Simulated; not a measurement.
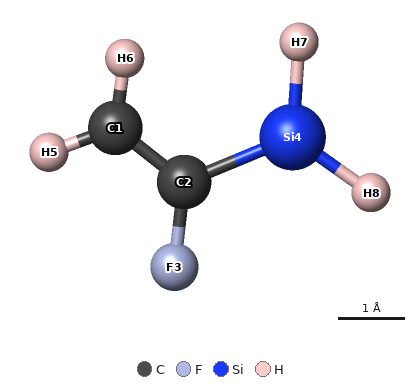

Figure 1. The structure (ball-and-stick view, seen on its broad side; atoms are numbered from 1 in the order of the input). Bond lengths as drawn: C–C 1.34 Å, C–F 1.32 Å, C–H 1.08 to 1.09 Å, C–Si 1.81 Å and H–Si 1.47 Å.

**Two runs on C$_{2}$H$_{4}$FSi**

System: C$_{2}$H$_{4}$FSi, charge +1.
Method of the first run: RKS PBE-D4/def2-TZVPP.

The geometry comes from this level: PBE0-D4/def2-TZVP. Text and figures count atoms from 1; the logs count them from 0 in places.

### Input file, the first run
```yaml
crystal:
  periodic: [false, false, false]
  atoms:
    - {symbol: C, position_ang: [-0.471623, 1.256054, -0.059212]}
    - {symbol: C, position_ang: [0.119701, 0.230446, 0.575719]}
    - {symbol: F, position_ang: [0.526234, 0.329600, 1.829120]}
    - {symbol: Si, position_ang: [0.364364, -1.322531, -0.312564]}
    - {symbol: H, position_ang: [-0.636370, 2.207614, 0.439463]}
    - {symbol: H, position_ang: [-0.798016, 1.154463, -1.087831]}
    - {symbol: H, position_ang: [-0.110741, -1.369168, -1.703888]}
    - {symbol: H, position_ang: [1.006452, -2.486488, 0.319182]}
basis:
  gaussian: {orbitals: def2-TZVPP}
total_charge: 1
hamiltonian: {xc: pbe, dispersion: d4}
```

Launched with:
```bash
dft run in.yaml --threads 2 --pin off --events-out ev --progress --plain --max-ram 4352MiB
```

Hardware: 2 threads of Intel Xeon @ 2.50GHz, 11 GiB of memory available, shared host.

### Output (the first run)
```
Functional definition: PBE
  parameter kappa = 0.804
  parameter beta = 0.06672455060314922
  exchange = pbe_x(kappa = kappa, mu = beta*pi^2/3)
  correlation = pbe_c(beta = beta)
1040 factors; their error is unknown
mean field evaluation 1: about -12702.2387 eV, gradient 8.1e1 eV
mean field evaluation 2: about -12552.7493 eV, gradient 2.4e2 eV
mean field evaluation 4: about -12713.4731 eV, gradient 4.1e1 eV
mean field evaluation 8: about -12716.6321 eV, gradient 4.8e-1 eV
mean field evaluation 16: about -12716.5957 eV, gradient 1.3e-4 eV
mean field -12716.59573095 eV, -467.3262734944 hartree, gradient 4.0e-5 eV, S^2 0.000000; 0 other end points of the search recorded, 0 dependent functions left out
reference -12716.59576983 eV, -467.3262749229 hartree; 19, 19 occupied and 172, 172 virtual orbitals, 1040 factors
Total energy: -12716.72327815 eV, -467.3309607673 hartree
```

For the second run the input was changed thus:
```diff
-    - {symbol: C, position_ang: [-0.471623, 1.256054, -0.059212]}
-    - {symbol: C, position_ang: [0.119701, 0.230446, 0.575719]}
-    - {symbol: F, position_ang: [0.526234, 0.329600, 1.829120]}
-    - {symbol: Si, position_ang: [0.364364, -1.322531, -0.312564]}
-    - {symbol: H, position_ang: [-0.636370, 2.207614, 0.439463]}
-    - {symbol: H, position_ang: [-0.798016, 1.154463, -1.087831]}
-    - {symbol: H, position_ang: [-0.110741, -1.369168, -1.703888]}
-    - {symbol: H, position_ang: [1.006452, -2.486488, 0.319182]}
+    - {symbol: C, position_ang: [-1.113981, 1.522210, -0.200547]}
+    - {symbol: C, position_ang: [-0.521083, 0.476250, -0.088407]}
+    - {symbol: F, position_ang: [1.294109, -0.820494, 1.604127]}
+    - {symbol: Si, position_ang: [0.305093, -1.084471, -0.005449]}
+    - {symbol: H, position_ang: [-1.641206, 2.449501, -0.302255]}
+    - {symbol: H, position_ang: [1.222674, -0.007907, 2.077878]}
+    - {symbol: H, position_ang: [1.457082, -1.296083, -0.887407]}
+    - {symbol: H, position_ang: [-0.467713, -2.243933, 0.450772]}
```

What does this change do to the results?

With the same method and basis, the second run lies 0.7 kcal/mol higher.

### Output (the second run)
```
Functional definition: PBE
  parameter kappa = 0.804
  parameter beta = 0.06672455060314922
  exchange = pbe_x(kappa = kappa, mu = beta*pi^2/3)
  correlation = pbe_c(beta = beta)
1040 factors; their error is unknown
mean field evaluation 1: about -12701.6268 eV, gradient 8.9e1 eV
mean field evaluation 2: about -12661.7479 eV, gradient 1.5e2 eV
mean field evaluation 4: about -12713.0482 eV, gradient 3.7e1 eV
mean field evaluation 8: about -12716.6063 eV, gradient 1.1e-1 eV
mean field evaluation 16: about -12716.5823 eV, gradient 7.0e-5 eV
mean field -12716.58225906 eV, -467.3257784114 hartree, gradient 8.7e-5 eV, S^2 0.000000; 0 other end points of the search recorded, 0 dependent functions left out
reference -12716.58229897 eV, -467.3257798781 hartree; 19, 19 occupied and 172, 172 virtual orbitals, 1040 factors
Total energy: -12716.69462170 eV, -467.3299076622 hartree
```

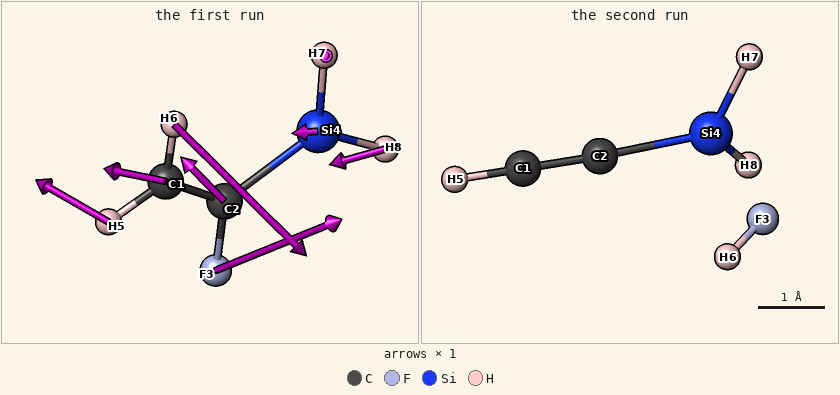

Figure 2. The two input geometries at one scale (ball-and-stick view, seen at a tilt). The pink arrows on the first give the shifts of the atoms after the best rigid fit, at true length. The atom that moves furthest after the best rigid fit is H6 (2.89 Å). By element the largest moves are H 2.89 Å, F 2.71 Å, C 1.18 Å, Si 0.42 Å. Among the contacts that change: C1–H6 1.084 → 3.605 Å, F3–H6 3.308 → 0.943 Å, C2–F3 1.321 → 2.800 Å, C1–C2 1.343 → 1.208 Å.

### The two runs side by side

| quantity | the first run | the second run |
| --- | --- | --- |
| outcome | converged | converged |
| total energy (hartree) | −467.330961 | −467.329908 |
| basis functions | 191 | 191 |
| wall time (shared host) | 2.5 s | 2.9 s |
